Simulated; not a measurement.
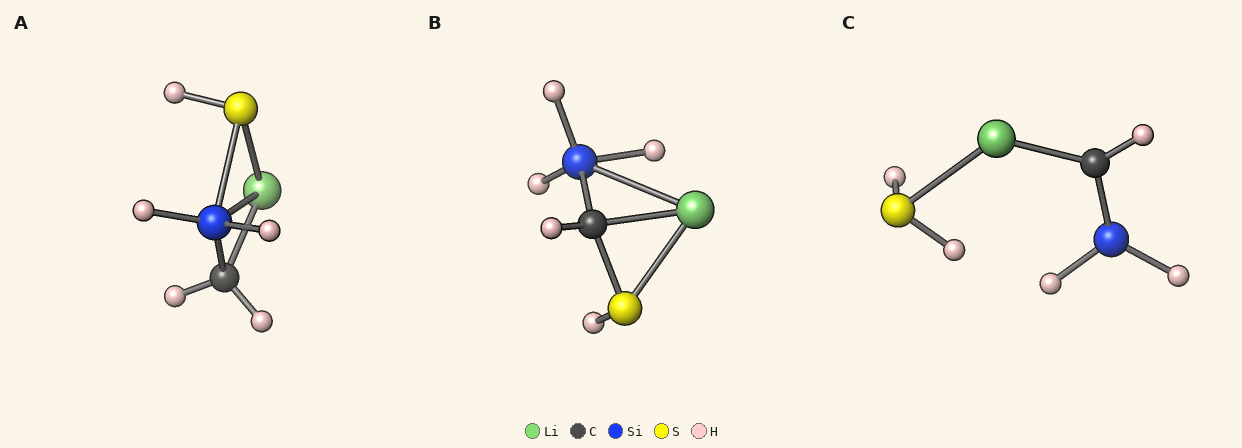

3 stationary structures of one formula. Geometries: PBE0-D4/def2-TZVP. Electronic energies: RHF-CCSD(T) (frozen core)/def2-TZVPP, without zero-point energy. No frequency run is at hand to confirm each as a minimum. Each is one conformer, not always the lowest.

Which is lowest in energy, and by how much?

Answer. A is lowest; B lies 115.8 kJ/mol above it, C lies 250.1 kJ/mol above it.

Time and hardware: 3 timed runs behind this (CCSD(T)/def2-TZVPP; inputs of 9 atoms) needed 25 to 29 s of wall time each, on 2 threads of Intel Xeon 6975P-C. The hosts were shared, so the times are rough. The program was a development build.
